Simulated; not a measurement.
# Atomic calculation, with input and output: Gd

- system: atomic gadolinium (Gd) in the configuration [Xe] 4f7 5d1 6s2 (high spin).
- method: scalar-relativistic Kohn-Sham, PBE, spin-polarised, spherical densities, point nucleus (the in-house radial solver)

**Input**
```
Z 64
configuration [Xe] 4f7 5d1 6s2
relativity scalar-relativistic
functional pbe,pbe
spin polarised
nucleus point
c 137.035999084
```

Energies in input and log are in hartree, lengths in bohr.

**The program's output**
```
1s      1   1.0000       -1841.28244830
2s      1   1.0000        -303.98356622
2p      1   3.0000        -270.48898718
3s      1   1.0000         -67.40039092
3p      1   3.0000         -57.02575983
3d      1   5.0000         -43.32772874
4s      1   1.0000         -13.64368373
4p      1   3.0000         -10.22464843
4d      1   5.0000          -5.49663744
4f      1   7.0000          -0.38392751
5s      1   1.0000          -1.87056151
5p      1   3.0000          -1.03548669
5d      1   1.0000          -0.10856858
6s      1   1.0000          -0.15971287
1s      2   1.0000       -1841.28245115
2s      2   1.0000        -303.98082324
2p      2   3.0000        -270.48700988
3s      2   1.0000         -67.30410685
3p      2   3.0000         -56.92984993
3d      2   5.0000         -43.25386591
4s      2   1.0000         -13.41794536
4p      2   3.0000         -10.00052948
4d      2   5.0000          -5.27459098
4f      2   0.0000          -0.18464463
5s      2   1.0000          -1.74549658
5p      2   3.0000          -0.93798115
5d      2   0.0000          -0.06699424
6s      2   1.0000          -0.13804218
Etot -11271.480062880813
Ekin 12104.367129763148
Encl -27497.688342759695
Eh 4370.778906522612
Exc -248.93775640687755
err 2.827183894273714e-09
it 15
```

**Orbitals**

```tsv
orbital	occupation	energy (eV)	⟨r⟩ (bohr)	outer maximum (bohr)
1s down	1	−50103.8	0.02190	0.0139
1s up	1	−50103.8	0.02190	0.0139
2s up	1	−8271.8	0.09328	0.0790
2s down	1	−8271.7	0.09327	0.0790
2p up	3	−7360.4	0.08237	0.0639
2p down	3	−7360.3	0.08237	0.0639
3s up	1	−1834.1	0.2445	0.224
3s down	1	−1831.4	0.2443	0.224
3p up	3	−1551.7	0.2431	0.220
3p down	3	−1549.1	0.2428	0.220
3d up	5	−1179.0	0.2213	0.180
3d down	5	−1177.0	0.2210	0.180
4s up	1	−371.264	0.5529	0.516
4s down	1	−365.121	0.5529	0.515
4p up	3	−278.227	0.5853	0.538
4p down	3	−272.128	0.5854	0.538
4d up	5	−149.571	0.6359	0.559
4d down	5	−143.529	0.6369	0.559
5s up	1	−50.901	1.326	1.19
5s down	1	−47.497	1.347	1.21
5p up	3	−28.177	1.550	1.35
5p down	3	−25.524	1.585	1.37
4f up	7	−10.447	0.8537	0.567
4f down	0	−5.024	0.9062	0.569
6s up	1	−4.346	3.923	3.34
6s down	1	−3.756	4.123	3.49
5d up	1	−2.954	2.741	1.93
5d down	0	−1.823	3.109	2.04
```

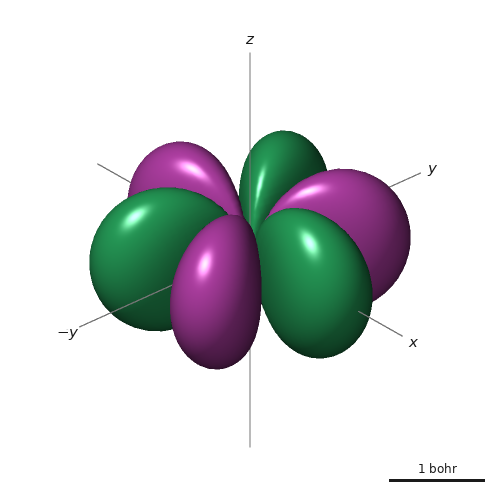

Figure 1. The 4f(x(x²−3y²)) orbital of up spin. The surface of constant |ψ| that holds about 90 % of the electron is drawn, green where ψ is positive and pink where it is negative. The radial function comes from the spherical calculation and is multiplied by a real spherical harmonic; the overall sign is chosen so that the largest lobe of P(r) is positive; at the scalar-relativistic level it is the large component. It has three nodal planes that hold the z axis and no radial node. The maximum of P² lies at 0.567 bohr, ⟨r⟩ = 0.854 bohr, 90 % of the charge lies within 1.46 bohr, and the eigenvalue is −10.4 eV, with 7 electrons in the shell for this spin.

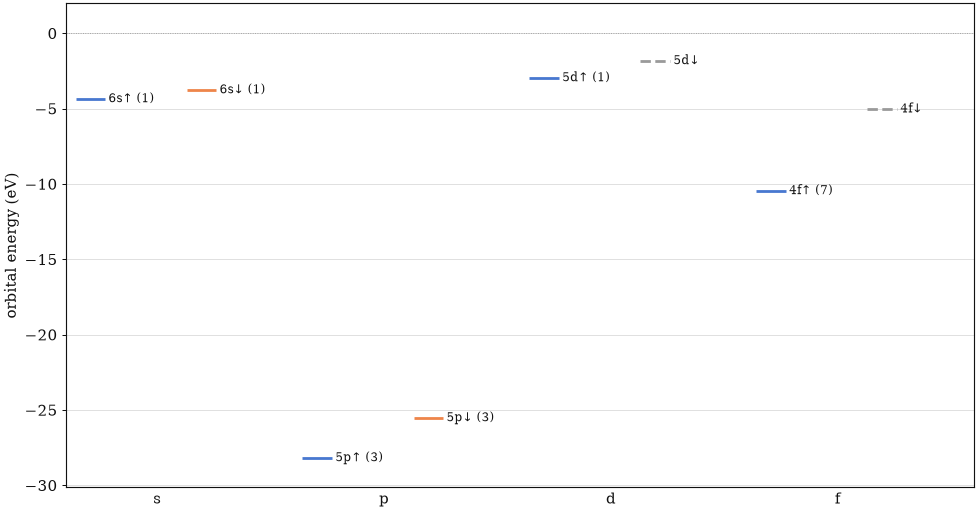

Figure 2. The outer levels are drawn (occupations in brackets, up spins at the left of each column and down spins at the right, empty levels dashed). The highest occupied level is 5d up at −2.95 eV. From the top down the occupied levels run 5d up (−2.95 eV), 6s down (−3.76 eV), 6s up (−4.35 eV), 4f up (−10.4 eV), 5p down (−25.5 eV), 5p up (−28.2 eV). The lowest empty level drawn is 4f down at −5.02 eV. The largest exchange splitting (down less up) among the shells drawn in both spins is that of 4f, 5.42 eV. The order isn't aufbau: the empty 4f down level lies under the highest occupied one.

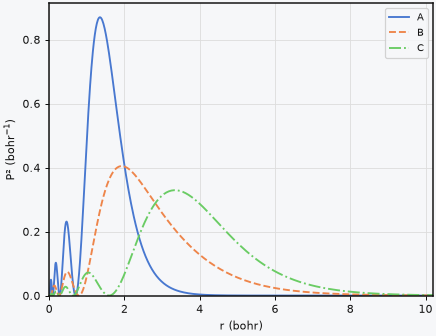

Figure 3. The radial probability densities P² of 5p up, 6s up and 5d up. A is 5p up; B is 5d up; C is 6s up. 5p up: outer maximum at 1.35 bohr, ⟨r⟩ = 1.55 bohr, 3 nodes, eigenvalue −28.2 eV; 5d up: outer maximum at 1.93 bohr, ⟨r⟩ = 2.74 bohr, 2 nodes, eigenvalue −2.95 eV; 6s up: outer maximum at 3.34 bohr, ⟨r⟩ = 3.92 bohr, 5 nodes, eigenvalue −4.35 eV. The innermost lobes are too small to be seen at this scale.

**Key numbers**

```
                       quantity                      value
                        outcome                  converged
                   total energy        −11271.4801 hartree
                 kinetic energy         12104.3671 hartree
        electron–nucleus energy        −27497.6883 hartree
                 Hartree energy          4370.7789 hartree
    exchange–correlation energy        −248.937756 hartree
radius at density 0.001 e/bohr³                  5.23 bohr
                 SCF iterations                         15
                       hardware  1 CPU thread, shared host
```

The run behind this took 0.32 s (wall time) on one thread (processor not recorded).
